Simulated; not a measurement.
The system is Ca(100).

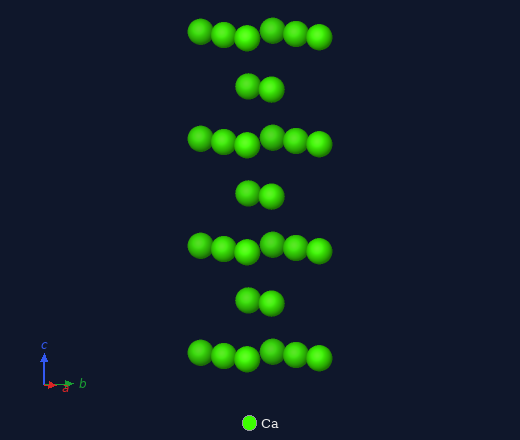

The structure (calcium green). 2×1×1 cells are drawn. Some periodic images of atoms are drawn too.

The cell holds 7 atoms: 7 Ca. Cell: a = 3.946 Å, b = 3.946 Å, c = 34.740 Å, α = 90.0°, β = 90.0°, γ = 90.0°. Vacuum lies along c.

```xyz
7
Lattice="3.9457 0.0000 0.0000 0.0000 3.9457 0.0000 0.0000 0.0000 34.7400" Properties=species:S:1:pos:R:3
Ca    0.0000    0.0000    9.0000
Ca    1.9728    1.9728   11.7900
Ca    0.0000    0.0000   14.5800
Ca    1.9728    1.9728   17.3700
Ca    0.0000    0.0000   20.1600
Ca    1.9728    1.9728   22.9500
Ca    0.0000    0.0000   25.7400
```

Level of theory: plane-wave DFT, PBE, built-in PAW. Settings: metal Ca, face 100, setting cutoff 200 eV.

Running mean over 2.79 Å of the planar mean; the ramp of the sawtooth is left out.

Question: What does the calculation give for the electron's electrostatic potential energy less the Fermi level against z?

In the vacuum the potential turns flat, and its height over the Fermi level, 2.82 eV, is the work function of the face beside that plateau.

The electron's electrostatic potential energy less the Fermi level by z:

```
z (Å)  electron's electrostatic potential energy less the Fermi level (eV)
  5.0                                                                 2.77
  7.5                                                               -0.122
 10.0                                                                -2.98
 12.5                                                                -2.89
 15.0                                                                -2.90
 17.5                                                                -2.90
 20.0                                                                -2.90
 22.5                                                                -2.88
 25.0                                                                -3.03
 27.5                                                                0.786
 30.0                                                                 2.79
```

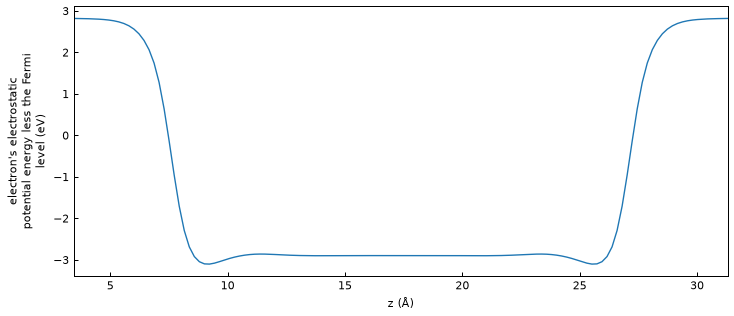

Electron's electrostatic potential energy less the Fermi level against z.

Measured cost of this study's runs, whether or not they are used above (SCF, PBE, Ca, 7 atoms), all on 2 threads of Arm Neoverse N1, shared host:

| k-mesh | cutoff | runs | wall time |
| --- | --- | --- | --- |
| 10×10×1 | 200 eV | 1 | 30 s |
| 10×10×1 | 300 eV | 1 | 46 s |
| 10×10×1 | 420 eV | 5 | 65 s to 1.9 min each |
| 10×10×1 | 600 eV | 1 | 2.1 min |
| 2×2×1 | 420 eV | 1 | 8.9 s |
| 3×3×1 | 420 eV | 1 | 14 s |
| 7×7×1 | 420 eV | 1 | 44 s |
| 15×15×1 | 420 eV | 1 | 2.5 min |

[Logs are printed without paths, hosts, clocks, repeated set-up lines and the standing remarks that a program may print on its own settings, such as how far it seeks lower states.]

[Hosts, paths, dates, database ids (printed as entryN), source tags and the programs' standing remarks are cut or masked in the printed files.]

[Maps of the electrostatic potential energy from the program leave out the sawtooth potential of an applied field or a dipole correction, so their vacuum need not be flat; planar profiles and work functions include it.]
